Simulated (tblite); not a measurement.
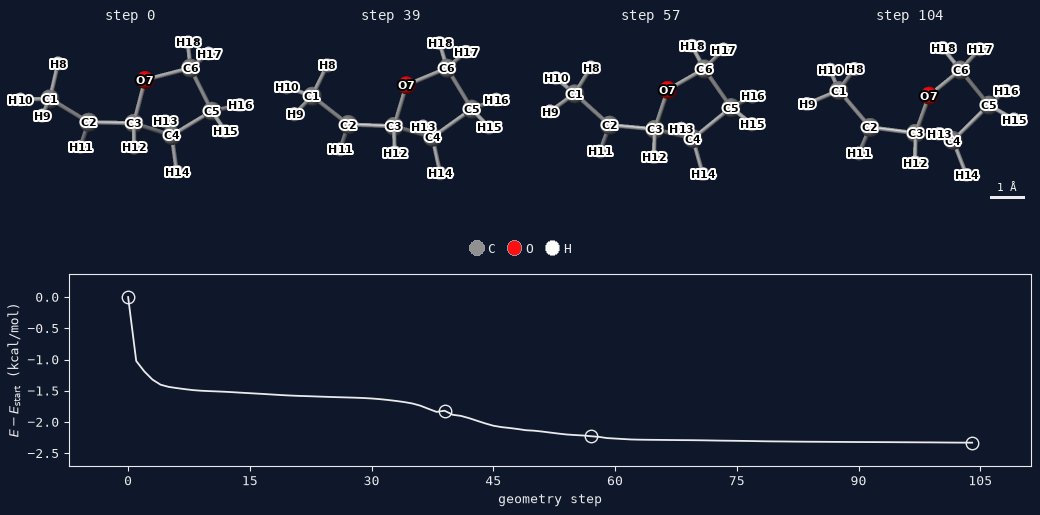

Frames of a relaxation of C6H11O (multiplicity 2), marked on the history of the run. The picture is a ball-and-stick view, seen at a tilt.

All numbers below come from GFN2-xTB geometry optimisation, gas phase (tblite). 

**What happens along the run?**

H10 moves most after the best rigid fit: 1.30 Å. By element the largest moves are H 1.30 Å, O 0.64 Å, C 0.38 Å. Some distances before and after: C1–C2 1.507 → 1.475 Å, C6–O7 1.440 → 1.408 Å, C5–C6 1.507 → 1.529 Å, C3–C4 1.540 → 1.560 Å. Bond angles that change, for instance: C1–C2–C3 119.3° → 123.2°, O7–C6–H18 107.7° → 110.5°, C3–C2–H11 119.5° → 116.9°. Groups turn about C1–C2 by about 50°, C2–C3 by about 25°. The energy falls by 2.33 kcal/mol in 104 geometry steps. Cost: 0.45 s on 1 thread of Arm Neoverse V2, with other jobs on the host. From step 0 to 39: H10 moves most (0.44 Å), energy −1.82 kcal/mol. From step 39 to 57: H10 moves most (0.40 Å), energy −0.41 kcal/mol. From step 57 to 104: H10 moves most (0.49 Å), energy −0.10 kcal/mol.
